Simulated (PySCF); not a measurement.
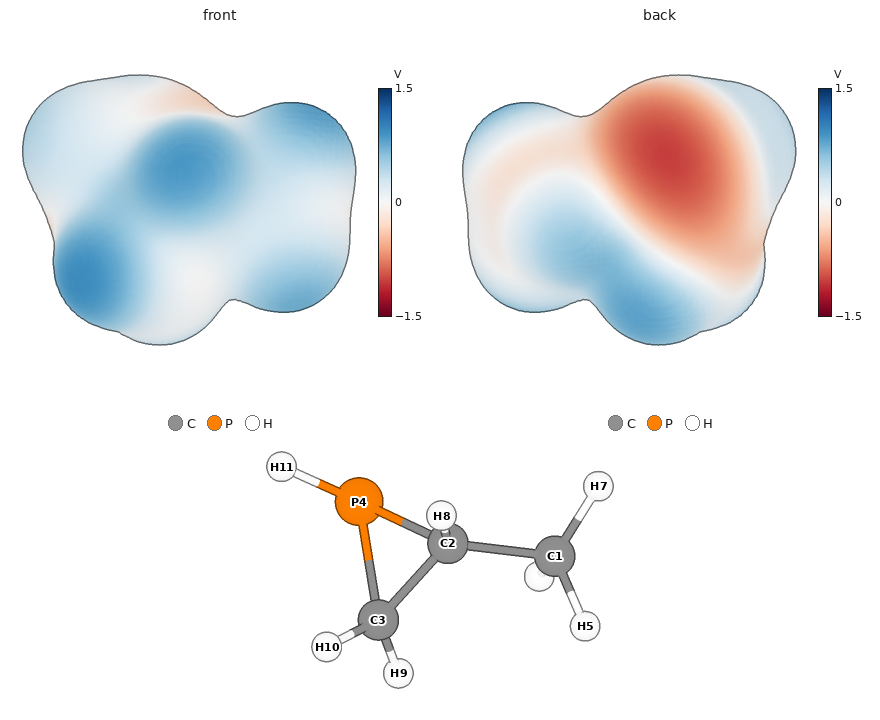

The picture shows: C3H7P. The molecular electrostatic potential painted on the density surface at 0.002 e/bohr³, seen from the front and from behind; red is negative and blue positive. The bare structure is drawn below in the same view.

Geometry: GFN2-xTB, normal-mode sample at 600 K.

Theory: PBE0/def2-SVPD, SCF density, gas phase in PySCF 2.14.0.

Input file:

```
{"job": {"kind": "uv", "xc": "PBE0", "basis": "def2-SVPD", "nstates": 5, "ntriplets": 2}, "charge": 0, "multiplicity": 1}
C      1.405334     0.226018    -0.141403
C     -0.051561     0.258674     0.367592
C     -0.903952    -0.830381    -0.047845
P     -1.285206     0.784995    -0.862259
H      1.886883    -0.707961     0.314886
H      1.225202    -0.010120    -1.252436
H      1.916398     1.205014     0.107951
H     -0.176336     0.575317     1.427253
H     -0.571880    -1.490470    -0.835607
H     -1.577376    -1.286245     0.712985
H     -2.373279     1.138185    -0.151012
```

Run with:

```sh
OMP_NUM_THREADS=1 python probes_run.py task.json out
```

Q: Describe the electrostatic potential map.

A: The most negative region (about −1.0 V, or −23 kcal/mol for a unit charge) lies over P4, the most positive (about +0.9 V, or +21 kcal/mol for a unit charge) over H8 and H10.

Q: What dipole moment does the calculation give?

A: Its dipole moment is 1.42 D.

Run time: the TDDFT PBE0/def2-SVPD run behind this (11 atoms in its input) needed 11 s of wall time on one thread of Arm Neoverse V1, with a peak memory of 0.57 GiB. The host was shared with other jobs.
